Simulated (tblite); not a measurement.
**Geometry relaxation, with input and output: C5H12O**

System: C5H12O (n-BuOMe), SMILES CCCCOC.
Method: GFN2-xTB geometry optimisation, gas phase (tblite 0.8.0).

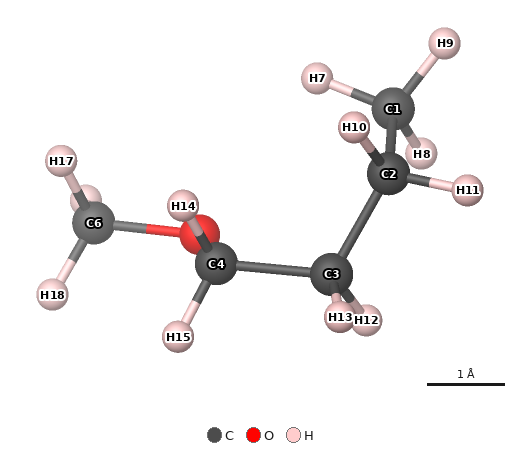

The starting structure (ball-and-stick view, seen at a tilt; atoms are numbered from 1 in the order of the input). Bond lengths as drawn: C–C 1.52 to 1.53 Å, C–H 1.09 to 1.11 Å and C–O 1.41 to 1.42 Å.

## The input
```
{"job": {"xc": "GFN2-xTB", "basis": "xTB", "kind": "relax"}, "charge": 0, "multiplicity": 1}
C      1.923500     0.677100     0.012200
C      1.614200    -0.796600    -0.168600
C      0.408400    -1.110000    -1.031600
C     -0.931400    -0.638600    -0.451200
O     -1.066100     0.762700    -0.588700
C     -2.291000     1.238900    -0.048600
H      1.153000     1.176000     0.618800
H      1.978600     1.191600    -0.950900
H      2.880000     0.809800     0.523300
H      1.488800    -1.264000     0.831900
H      2.492100    -1.277600    -0.619100
H      0.539800    -0.656900    -2.021600
H      0.350000    -2.191800    -1.165200
H     -0.992200    -0.920200     0.614000
H     -1.753000    -1.127000    -0.980300
H     -2.335900     2.322600    -0.183800
H     -2.326500     1.037100     1.031200
H     -3.141000     0.773100    -0.551900
```

The first line tells a small driver script what to run in tblite; the rest is the geometry in Å.

Hardware: 1 CPU thread, shared host.

Run as:
```bash
OMP_NUM_THREADS=1 python <driver script> task.json out
```

## The program's output
```
step      E/eV     max force
  0    -568.17752    0.895
  1    -568.20059    0.248
  2    -568.20374    0.219
  3    -568.20824    0.136
  4    -568.21019    0.103
  5    -568.21193    0.067
  6    -568.21265    0.065
  7    -568.21321    0.063
  8    -568.21374    0.063
  9    -568.21430    0.061
 10    -568.21484    0.064
 11    -568.21546    0.066
 12    -568.21630    0.070
 13    -568.21731    0.087
 14    -568.21822    0.078
 15    -568.21883    0.064
 16    -568.21922    0.060
 17    -568.21951    0.040
 18    -568.21951    0.040
 19    -568.21962    0.031
 20    -568.21980    0.025
 21    -568.21989    0.027
 22    -568.22014    0.030
 23    -568.22030    0.030
 24    -568.22045    0.027
 25    -568.22058    0.026
 26    -568.22072    0.026
 27    -568.22086    0.026
 28    -568.22098    0.024
 29    -568.22112    0.027
 30    -568.22128    0.028
 31    -568.22145    0.033
 32    -568.22159    0.028
 33    -568.22172    0.027
 34    -568.22189    0.037
 35    -568.22212    0.042
 36    -568.22239    0.043
 37    -568.22262    0.035
 38    -568.22281    0.035
 39    -568.22298    0.034
 40    -568.22316    0.032
 41    -568.22330    0.026
 42    -568.22339    0.021
 43    -568.22347    0.019
 44    -568.22355    0.023
 45    -568.22363    0.022
 46    -568.22368    0.014
 47    -568.22373    0.016
 48    -568.22377    0.017
 49    -568.22381    0.015
 50    -568.22384    0.013
 51    -568.22387    0.013
 52    -568.22389    0.013
 53    -568.22392    0.013
 54    -568.22395    0.013
 55    -568.22398    0.014
 56    -568.22400    0.012
 57    -568.22403    0.012
 58    -568.22406    0.012
 59    -568.22409    0.013
 60    -568.22413    0.015
 61    -568.22417    0.017
 62    -568.22423    0.020
 63    -568.22429    0.017
 64    -568.22434    0.017
 65    -568.22439    0.014
 66    -568.22443    0.014
 67    -568.22447    0.017
 68    -568.22451    0.016
 69    -568.22455    0.011
 70    -568.22457    0.010
 71    -568.22459    0.008
 72    -568.22460    0.008
 73    -568.22461    0.007
 74    -568.22462    0.008
 75    -568.22463    0.008
 76    -568.22464    0.008
 77    -568.22465    0.007
 78    -568.22466    0.007
 79    -568.22467    0.009
 80    -568.22469    0.010
 81    -568.22470    0.010
 82    -568.22471    0.008
 83    -568.22471    0.006
 84    -568.22472    0.006
 85    -568.22473    0.007
 86    -568.22473    0.006
 87    -568.22474    0.006
 88    -568.22474    0.005
 89    -568.22475    0.005
 90    -568.22475    0.006
 91    -568.22476    0.007
 92    -568.22477    0.009
 93    -568.22478    0.011
 94    -568.22481    0.012
 95    -568.22484    0.013
 96    -568.22488    0.016
 97    -568.22492    0.018
 98    -568.22496    0.017
 99    -568.22502    0.018
100    -568.22506    0.013
101    -568.22508    0.008
102    -568.22509    0.009
103    -568.22511    0.008
104    -568.22512    0.007
105    -568.22512    0.008
106    -568.22513    0.009
107    -568.22514    0.009
108    -568.22516    0.013
109    -568.22518    0.013
110    -568.22520    0.010
111    -568.22521    0.007
112    -568.22522    0.005
113    -568.22523    0.004
```

## Trajectory as extended XYZ (Å, eV, eV/Å), 12 frames, from step=0 to step=113
```
18
Properties=species:S:1:pos:R:3:forces:R:3 step=0 energy=-568.17752
C     1.9235    0.6771    0.0122   -0.2020   0.5480   0.1890
C     1.6142   -0.7966   -0.1686    0.4730  -0.3960   0.6490
C     0.4084   -1.1100   -1.0316   -0.3270   0.1640  -0.2650
C    -0.9314   -0.6386   -0.4512    0.3710   0.2210   0.0900
O    -1.0661    0.7627   -0.5887   -0.4410   0.1670   0.1680
C    -2.2910    1.2389   -0.0486    0.5860   0.0080   0.0270
H     1.1530    1.1760    0.6188    0.2260  -0.2070  -0.3140
H     1.9786    1.1916   -0.9509   -0.0490  -0.1400   0.1540
H     2.8800    0.8098    0.5233   -0.1020  -0.0750  -0.0660
H     1.4888   -1.2640    0.8319   -0.0270   0.2140  -0.4310
H     2.4921   -1.2776   -0.6191   -0.1090   0.0200  -0.0220
H     0.5398   -0.6569   -2.0216   -0.0700  -0.0050   0.1620
H     0.3500   -2.1918   -1.1652   -0.0480  -0.0240  -0.0030
H    -0.9922   -0.9202    0.6140   -0.0140   0.0170  -0.0390
H    -1.7530   -1.1270   -0.9803   -0.1920  -0.1710  -0.1160
H    -2.3359    2.3226   -0.1838    0.1600  -0.1800  -0.1550
H    -2.3265    1.0371    1.0312   -0.1360  -0.1050  -0.0730
H    -3.1410    0.7731   -0.5519   -0.1000  -0.0560   0.0440
18
Properties=species:S:1:pos:R:3:forces:R:3 step=10 energy=-568.21484
C     1.9193    0.6822    0.0145   -0.0090  -0.0180   0.0010
C     1.6263   -0.8033   -0.1568    0.0070   0.0040  -0.0160
C     0.4066   -1.0962   -1.0325    0.0040  -0.0020   0.0360
C    -0.9227   -0.6325   -0.4437   -0.0100   0.0070  -0.0040
O    -1.0712    0.7619   -0.5804    0.0330   0.0190  -0.0130
C    -2.2767    1.2314   -0.0458    0.0050   0.0080   0.0040
H     1.1386    1.1642    0.5940   -0.0310   0.0130  -0.0320
H     1.9745    1.1735   -0.9539    0.0020  -0.0180   0.0120
H     2.8688    0.8192    0.5290   -0.0130   0.0060   0.0040
H     1.4829   -1.2620    0.8252   -0.0050   0.0060  -0.0140
H     2.4915   -1.2832   -0.6208    0.0150  -0.0150   0.0020
H     0.5331   -0.6257   -2.0100   -0.0130  -0.0080   0.0570
H     0.3353   -2.1777   -1.1727    0.0230   0.0180  -0.0570
H    -0.9901   -0.9114    0.6210    0.0170  -0.0270  -0.0180
H    -1.7483   -1.1328   -0.9778   -0.0140  -0.0320   0.0370
H    -2.2912    2.3072   -0.2104   -0.0320  -0.0110   0.0060
H    -2.3428    1.0233    1.0311   -0.0070   0.0160  -0.0040
H    -3.1426    0.7682   -0.5399    0.0270   0.0330   0.0000
18
Properties=species:S:1:pos:R:3:forces:R:3 step=20 energy=-568.21980
C     1.9082    0.6763    0.0087   -0.0020   0.0020   0.0000
C     1.6288   -0.8118   -0.1538   -0.0140  -0.0110  -0.0110
C     0.4088   -1.0931   -1.0312   -0.0140   0.0000  -0.0140
C    -0.9187   -0.6412   -0.4281    0.0070  -0.0080  -0.0010
O    -1.0632    0.7542   -0.5715    0.0000  -0.0120   0.0040
C    -2.2688    1.2350   -0.0471    0.0010  -0.0010   0.0010
H     1.1036    1.1591    0.5538   -0.0110   0.0090  -0.0060
H     1.9837    1.1522   -0.9656    0.0190   0.0020  -0.0080
H     2.8408    0.8349    0.5456    0.0030  -0.0110   0.0220
H     1.4825   -1.2690    0.8281   -0.0040   0.0050  -0.0020
H     2.4953   -1.2930   -0.6146    0.0050   0.0080   0.0010
H     0.5274   -0.5831   -1.9884    0.0060  -0.0140  -0.0080
H     0.3437   -2.1674   -1.2187    0.0090   0.0120   0.0050
H    -0.9754   -0.9199    0.6372    0.0180   0.0050  -0.0080
H    -1.7487   -1.1478   -0.9500   -0.0010   0.0070   0.0180
H    -2.2801    2.3097   -0.2159    0.0030   0.0090  -0.0030
H    -2.3447    1.0338    1.0297   -0.0100   0.0000   0.0110
H    -3.1320    0.7775   -0.5480   -0.0160  -0.0020   0.0000
18
Properties=species:S:1:pos:R:3:forces:R:3 step=30 energy=-568.22128
C     1.9093    0.6779    0.0091    0.0020  -0.0040  -0.0070
C     1.6262   -0.8088   -0.1602   -0.0180  -0.0180  -0.0090
C     0.4082   -1.0940   -1.0392   -0.0240   0.0120  -0.0090
C    -0.9158   -0.6416   -0.4269    0.0010  -0.0140   0.0070
O    -1.0672    0.7535   -0.5705    0.0060  -0.0220   0.0080
C    -2.2727    1.2348   -0.0450    0.0040  -0.0010  -0.0060
H     1.0959    1.1687    0.5337   -0.0090  -0.0070  -0.0090
H     2.0163    1.1542   -0.9618    0.0120   0.0000  -0.0170
H     2.8294    0.8247    0.5704    0.0040   0.0070   0.0230
H     1.4718   -1.2661    0.8203    0.0200  -0.0030   0.0060
H     2.4956   -1.2889   -0.6166    0.0010  -0.0020   0.0060
H     0.5258   -0.5924   -2.0006   -0.0040   0.0100   0.0010
H     0.3444   -2.1702   -1.2194    0.0030   0.0270   0.0070
H    -0.9523   -0.9200    0.6393   -0.0160   0.0200  -0.0010
H    -1.7527   -1.1519   -0.9337    0.0130   0.0060   0.0040
H    -2.2811    2.3093   -0.2148    0.0020   0.0150  -0.0020
H    -2.3522    1.0363    1.0321    0.0120  -0.0130   0.0050
H    -3.1376    0.7809   -0.5459   -0.0100  -0.0150  -0.0070
18
Properties=species:S:1:pos:R:3:forces:R:3 step=41 energy=-568.22330
C     1.9168    0.6756    0.0050   -0.0020   0.0060  -0.0050
C     1.6278   -0.8090   -0.1704   -0.0030  -0.0050   0.0090
C     0.4032   -1.0875   -1.0426    0.0030   0.0000   0.0030
C    -0.9149   -0.6396   -0.4160    0.0050  -0.0190  -0.0040
O    -1.0738    0.7522   -0.5767   -0.0010  -0.0180   0.0180
C    -2.2769    1.2303   -0.0449   -0.0070   0.0060  -0.0030
H     1.0710    1.1762    0.4650   -0.0030   0.0070  -0.0010
H     2.0995    1.1438   -0.9586    0.0050  -0.0050  -0.0190
H     2.7944    0.8188    0.6321    0.0020   0.0000   0.0020
H     1.4748   -1.2654    0.8107    0.0080  -0.0190   0.0050
H     2.4945   -1.2926   -0.6284   -0.0040   0.0000   0.0040
H     0.5076   -0.5772   -2.0012    0.0170  -0.0020   0.0110
H     0.3409   -2.1622   -1.2282   -0.0040   0.0110  -0.0100
H    -0.9405   -0.9026    0.6547    0.0050   0.0100  -0.0120
H    -1.7548   -1.1604   -0.9061    0.0020   0.0040  -0.0030
H    -2.2860    2.3050   -0.2125   -0.0160   0.0200   0.0050
H    -2.3501    1.0264    1.0318    0.0050   0.0060   0.0020
H    -3.1425    0.7746   -0.5435   -0.0140  -0.0030  -0.0010
18
Properties=species:S:1:pos:R:3:forces:R:3 step=51 energy=-568.22387
C     1.9190    0.6731    0.0026    0.0050   0.0010  -0.0030
C     1.6291   -0.8122   -0.1684    0.0060   0.0030   0.0040
C     0.4041   -1.0843   -1.0416    0.0100  -0.0010  -0.0010
C    -0.9145   -0.6384   -0.4143    0.0020  -0.0030  -0.0030
O    -1.0790    0.7530   -0.5761    0.0010   0.0010   0.0090
C    -2.2825    1.2305   -0.0432   -0.0050   0.0000  -0.0010
H     1.0658    1.1816    0.4402    0.0020  -0.0060   0.0000
H     2.1226    1.1305   -0.9625    0.0030   0.0010  -0.0040
H     2.7844    0.8196    0.6456    0.0020   0.0000  -0.0010
H     1.4803   -1.2722    0.8119   -0.0120   0.0040   0.0030
H     2.4948   -1.2951   -0.6290   -0.0010  -0.0040   0.0010
H     0.5147   -0.5681   -1.9961   -0.0050   0.0070   0.0000
H     0.3393   -2.1567   -1.2367   -0.0010  -0.0040   0.0000
H    -0.9369   -0.8996    0.6565    0.0030   0.0060   0.0000
H    -1.7535   -1.1625   -0.9017   -0.0040   0.0020  -0.0080
H    -2.2958    2.3056   -0.2115    0.0000   0.0000   0.0000
H    -2.3522    1.0287    1.0342   -0.0020   0.0010  -0.0030
H    -3.1485    0.7731   -0.5399   -0.0050  -0.0060   0.0070
18
Properties=species:S:1:pos:R:3:forces:R:3 step=61 energy=-568.22417
C     1.9255    0.6707   -0.0019    0.0030   0.0070   0.0040
C     1.6294   -0.8139   -0.1660    0.0070   0.0050   0.0070
C     0.4059   -1.0798   -1.0426    0.0080  -0.0010  -0.0050
C    -0.9135   -0.6365   -0.4146   -0.0040   0.0040  -0.0040
O    -1.0820    0.7553   -0.5714    0.0060   0.0100   0.0060
C    -2.2881    1.2286   -0.0397    0.0000   0.0000  -0.0020
H     1.0690    1.1811    0.4269    0.0080   0.0140  -0.0040
H     2.1377    1.1225   -0.9681   -0.0020  -0.0050   0.0060
H     2.7864    0.8197    0.6468   -0.0010  -0.0070  -0.0020
H     1.4711   -1.2675    0.8155   -0.0050   0.0030   0.0110
H     2.4941   -1.3057   -0.6184    0.0000  -0.0020  -0.0070
H     0.5176   -0.5579   -1.9934    0.0000   0.0090  -0.0110
H     0.3408   -2.1508   -1.2443   -0.0080  -0.0090   0.0010
H    -0.9358   -0.9002    0.6553   -0.0060  -0.0050   0.0020
H    -1.7505   -1.1590   -0.9062   -0.0130  -0.0110   0.0020
H    -2.3067    2.3027   -0.2143   -0.0020  -0.0040   0.0020
H    -2.3568    1.0329    1.0390    0.0060  -0.0020  -0.0070
H    -3.1528    0.7641   -0.5325    0.0040  -0.0050   0.0020
18
Properties=species:S:1:pos:R:3:forces:R:3 step=71 energy=-568.22459
C     1.9381    0.6695   -0.0078    0.0000   0.0050   0.0010
C     1.6251   -0.8129   -0.1609    0.0020   0.0010   0.0030
C     0.4056   -1.0720   -1.0454   -0.0020   0.0000  -0.0010
C    -0.9150   -0.6342   -0.4167   -0.0040   0.0040   0.0010
O    -1.0838    0.7584   -0.5638   -0.0010   0.0050   0.0000
C    -2.2941    1.2229   -0.0346   -0.0020  -0.0010   0.0010
H     1.0833    1.1968    0.4039    0.0010   0.0030  -0.0020
H     2.1688    1.1077   -0.9759    0.0060   0.0000   0.0040
H     2.7920    0.8127    0.6513    0.0010  -0.0010  -0.0060
H     1.4528   -1.2544    0.8237   -0.0010  -0.0050   0.0060
H     2.4875   -1.3191   -0.6017    0.0040   0.0000  -0.0030
H     0.5212   -0.5408   -1.9909   -0.0030   0.0000  -0.0060
H     0.3389   -2.1411   -1.2574    0.0050  -0.0050   0.0030
H    -0.9381   -0.9056    0.6513   -0.0050  -0.0020   0.0030
H    -1.7529   -1.1540   -0.9108    0.0010  -0.0030  -0.0050
H    -2.3270    2.2952   -0.2180    0.0020  -0.0030   0.0010
H    -2.3583    1.0350    1.0456    0.0010  -0.0010   0.0010
H    -3.1528    0.7421   -0.5219   -0.0050   0.0050   0.0000
18
Properties=species:S:1:pos:R:3:forces:R:3 step=82 energy=-568.22471
C     1.9439    0.6705   -0.0096   -0.0030  -0.0030  -0.0020
C     1.6244   -0.8110   -0.1593   -0.0010  -0.0030   0.0010
C     0.4054   -1.0705   -1.0449   -0.0020   0.0010   0.0000
C    -0.9175   -0.6347   -0.4187   -0.0010   0.0000  -0.0010
O    -1.0870    0.7583   -0.5630    0.0000  -0.0010   0.0020
C    -2.2973    1.2215   -0.0321    0.0000  -0.0020   0.0010
H     1.0903    1.2047    0.3953   -0.0040   0.0000   0.0030
H     2.1825    1.1037   -0.9779    0.0050   0.0020  -0.0020
H     2.7957    0.8108    0.6528   -0.0010   0.0020  -0.0030
H     1.4491   -1.2508    0.8257    0.0010   0.0050   0.0060
H     2.4859   -1.3210   -0.5977    0.0010  -0.0010  -0.0020
H     0.5201   -0.5399   -1.9909    0.0030  -0.0010   0.0000
H     0.3417   -2.1402   -1.2557   -0.0040   0.0030   0.0010
H    -0.9452   -0.9088    0.6487    0.0020  -0.0010  -0.0030
H    -1.7528   -1.1542   -0.9177    0.0010   0.0000  -0.0020
H    -2.3311    2.2938   -0.2149    0.0030  -0.0010   0.0030
H    -2.3600    1.0328    1.0481    0.0010  -0.0010   0.0010
H    -3.1568    0.7411   -0.5182   -0.0010   0.0010  -0.0030
18
Properties=species:S:1:pos:R:3:forces:R:3 step=92 energy=-568.22477
C     1.9462    0.6715   -0.0120   -0.0030  -0.0070  -0.0040
C     1.6236   -0.8098   -0.1580    0.0010  -0.0050   0.0010
C     0.4051   -1.0702   -1.0443    0.0040   0.0010   0.0010
C    -0.9188   -0.6348   -0.4206    0.0020  -0.0020  -0.0010
O    -1.0880    0.7584   -0.5617   -0.0020  -0.0020   0.0010
C    -2.2982    1.2204   -0.0297   -0.0010   0.0010   0.0010
H     1.0917    1.2081    0.3876   -0.0010   0.0040   0.0040
H     2.1908    1.1019   -0.9800    0.0000   0.0000  -0.0080
H     2.7958    0.8114    0.6533   -0.0040   0.0030   0.0020
H     1.4476   -1.2450    0.8290   -0.0040  -0.0010  -0.0010
H     2.4841   -1.3232   -0.5945    0.0030   0.0010   0.0020
H     0.5225   -0.5409   -1.9908   -0.0030  -0.0020   0.0000
H     0.3403   -2.1401   -1.2537    0.0050   0.0040   0.0000
H    -0.9485   -0.9120    0.6458   -0.0020   0.0010  -0.0010
H    -1.7525   -1.1535   -0.9233   -0.0030   0.0030   0.0010
H    -2.3306    2.2932   -0.2091    0.0000   0.0020   0.0040
H    -2.3613    1.0281    1.0498    0.0000   0.0000   0.0000
H    -3.1585    0.7428   -0.5177    0.0050  -0.0010  -0.0030
18
Properties=species:S:1:pos:R:3:forces:R:3 step=102 energy=-568.22509
C     1.9514    0.6780   -0.0308    0.0000  -0.0060  -0.0010
C     1.6172   -0.8035   -0.1463   -0.0010  -0.0030   0.0020
C     0.4075   -1.0718   -1.0424    0.0020   0.0020   0.0020
C    -0.9226   -0.6353   -0.4332    0.0000  -0.0070   0.0010
O    -1.0821    0.7616   -0.5451   -0.0010  -0.0060   0.0030
C    -2.2954    1.2146   -0.0124    0.0010   0.0030   0.0010
H     1.0946    1.2320    0.3395    0.0010   0.0000  -0.0020
H     2.2184    1.0807   -1.0050    0.0000   0.0030  -0.0010
H     2.7895    0.8270    0.6468    0.0010   0.0020   0.0000
H     1.4234   -1.2145    0.8476   -0.0020   0.0020   0.0030
H     2.4787   -1.3351   -0.5587   -0.0010   0.0050  -0.0010
H     0.5339   -0.5507   -1.9922   -0.0030  -0.0020   0.0010
H     0.3446   -2.1437   -1.2426    0.0010   0.0070  -0.0050
H    -0.9724   -0.9343    0.6267    0.0020  -0.0040   0.0030
H    -1.7519   -1.1369   -0.9598   -0.0020  -0.0030  -0.0020
H    -2.3200    2.2928   -0.1569    0.0000   0.0040  -0.0030
H    -2.3710    0.9882    1.0598   -0.0020   0.0000  -0.0020
H    -3.1525    0.7572   -0.5249    0.0040   0.0040   0.0010
18
Properties=species:S:1:pos:R:3:forces:R:3 step=113 energy=-568.22523
C     1.9529    0.6811   -0.0383    0.0000  -0.0020  -0.0010
C     1.6139   -0.8003   -0.1416    0.0020   0.0010   0.0010
C     0.4079   -1.0724   -1.0416    0.0040   0.0010   0.0010
C    -0.9252   -0.6411   -0.4352    0.0000  -0.0020  -0.0010
O    -1.0791    0.7573   -0.5343    0.0000  -0.0020   0.0010
C    -2.2932    1.2136   -0.0060    0.0000   0.0000   0.0000
H     1.0957    1.2416    0.3209    0.0000   0.0000  -0.0010
H     2.2277    1.0735   -1.0146    0.0000   0.0010   0.0000
H     2.7873    0.8340    0.6431    0.0000  -0.0010  -0.0010
H     1.4132   -1.2010    0.8553    0.0010   0.0000  -0.0020
H     2.4762   -1.3379   -0.5445   -0.0030   0.0000   0.0010
H     0.5346   -0.5496   -1.9905    0.0000   0.0010   0.0000
H     0.3491   -2.1440   -1.2445    0.0000   0.0020   0.0010
H    -0.9809   -0.9517    0.6211   -0.0010   0.0030   0.0010
H    -1.7520   -1.1358   -0.9721   -0.0030   0.0000  -0.0010
H    -2.3088    2.2933   -0.1410    0.0010   0.0000   0.0010
H    -2.3784    0.9777    1.0633   -0.0020   0.0010  -0.0010
H    -3.1498    0.7681   -0.5294    0.0020  -0.0010   0.0000
```

## Summary

| quantity | value |
| --- | --- |
| outcome | converged |
| total energy | −568.2252 eV |
| peak memory | 0.19 GiB |

The GFN2-xTB geometry optimisation behind this (18 atoms in its input) took 0.36 s of wall time on one thread of Intel Xeon 6975P-C. The machine was shared with other jobs.
